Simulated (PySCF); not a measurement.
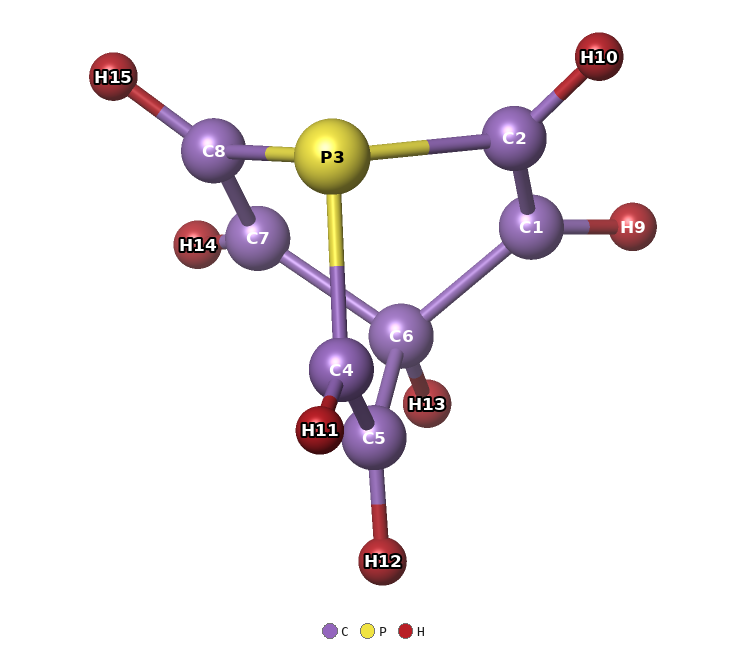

The computed structure is the end point of a GFN2-xTB optimisation. No frequency run is at hand to confirm it as a minimum. Method: B3LYP/pcJ-1 indirect spin-spin coupling, non-relativistic, gas phase (PySCF 2.14.0). Isotopes: 13C, 1H, 31P.

Give the spin–spin coupling constants of these pairs, with the number of bonds between them: P3/C4, P3/C8, C1/P3, P3/C5, P3/H11, P3/H15, P3/H9.

| pair | bonds apart | J (Hz) |
| --- | --- | --- |
| P3, C4 | 1 | −32.7 |
| P3, C8 | 1 | −32.7 |
| C1, P3 | 2 | −5.6 |
| P3, C5 | 2 | −5.6 |
| P3, H11 | 2 | 57.9 |
| P3, H15 | 2 | 58.0 |
| P3, H9 | 3 | 5.6 |

The geometry is semi-empirical. Around P such bond lengths and angles can be off by a tenth of an ångström or more and by several degrees, and values that hang on the shape move with them.

Run time: the B3LYP/pcJ-1 indirect spin-spin coupling run behind this (15 atoms in its input) took 3.1 min (wall time) on one thread of Intel Xeon at 2.5 GHz, with a peak memory of 1.3 GiB. The host was shared with other jobs.
